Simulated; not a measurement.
In doubt: masses and optical values from hybrid runs of this build are listed as unsure (in some of the runs), which bears on the screening that GW takes from such a start.

Consider Zr2CO2 (MXene monolayer).

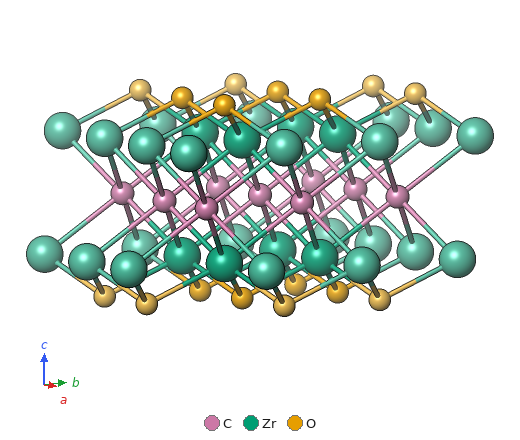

The structure (carbon pink, zirconium teal, oxygen orange). 2×2×1 cells are drawn. Some periodic images of atoms are drawn too.

The cell holds 5 atoms: 1 C, 2 Zr and 2 O. Cell: a = 3.307 Å, b = 3.307 Å, c = 32.500 Å, α = 90.0°, β = 90.0°, γ = 120.0°. It derives from C1O2Zr2. Vacuum lies along c.

```
C Zr O
1.0
     3.30746    0.00000    0.00000
    -1.65373    2.86434    0.00000
     0.00000    0.00000   32.50000
C Zr O
1 2 2
Cartesian
  0.0000 0.0000 16.2500
  0.0000 1.9096 17.6482
  1.6537 0.9548 14.8518
  1.6537 0.9548 18.5666
  0.0000 1.9096 13.9334
```

The structure was relaxed with PBE. The runs that relaxed it are not among those shown.

Gaps computed with an electronic-structure code without a self-energy: HSE06 1.68 eV, r2SCAN 1.24 eV and PBE0 2.36 eV.

Q: Estimate the G0W0@HSE06 gap with 9×9×1 mesh, 211 empty bands, screening to 45 eV, PAW set soft_1 files.

About 2.15 eV: on its mesh the run moves the gap from 1.71 eV by +0.47 eV, and the mesh misses the edges by 0.02 eV. Among the scalar-relativistic levels given, PBE0 is nearest (+0.21 eV). Bands and cutoff are finite, so the gap is not at the basis limit. The miss can reach some tenths of an eV and take either sign; the mesh is an error of its own. The mesh in the plane is coarse for a sheet; gap and any exciton binding can still move on denser ones. The many-body steps are scalar-relativistic: spin-orbit coupling is not in them.

Measured cost of this study's runs, whether or not they are used above (Zr2CO2, 5 atoms), all on 1 × NVIDIA H100 80GB HBM3 (shared by up to 6 runs) with 3 threads of AMD EPYC 7R13 (Zen 3), shared host:

| run | level | k-mesh | cutoff | empty bands | screening cutoff | frequencies | runs | wall time |
| --- | --- | --- | --- | --- | --- | --- | --- | --- |
| cell relaxation | PBE | 9×9×1 | 420 eV | – | – | – | 1 | 19 s |
| SCF and bands | PBE | 6×6×1 | 420 eV | – | – | – | 1 | 5.4 s |
| G0W0 | PBE | 3×3×1 to 12×12×1 | 420 eV | 74 to 834 | 22.5 eV to 112.5 eV | contour deformation; plasmon pole | 9 | 5.8 s to 3 min each |
| SCF and bands | HSE06 | 6×6×1 | 420 eV | – | – | – | 1 | 32 s |
| SCF and bands | PBE, spin-orbit | 9×9×1 | 420 eV | – | – | – | 1 | 14 s |
| SCF and bands | r2SCAN | 9×9×1 | 500 eV | – | – | – | 1 | 9.6 s |
| G0W0 | HSE06 | 9×9×1 | 420 eV | 211 | 45 eV | contour deformation | 1 | 2 min |
| G0W0 (altered settings) | PBE | 6×6×1 | 420 eV | 133 | 45 eV | contour deformation | 1 | 14 s |
| SCF and optical response | PBE | 18×18×1 | 420 eV | – | – | – | 1 | 63 s |
| SCF and bands | PBE0 | 6×6×1 | 420 eV | – | – | – | 1 | 41 s |

[Paths, hosts, dates, memory and timing lines, banners, echoed tables and standing remarks are left out of the program output.]

[Logs are printed without paths, hosts, clocks, repeated set-up lines and the standing remarks that a program may print on its own settings, such as how far it seeks lower states.]

[Runs of the session that timed out or met a known fault of the program may be left out.]

[Cells called generated may have been cut or substituted from an entry of the Crystallography Open Database or the Materials Project.]

[Hosts, paths, dates, database ids (printed as entryN), source tags and the programs' standing remarks are cut or masked in the printed files.]
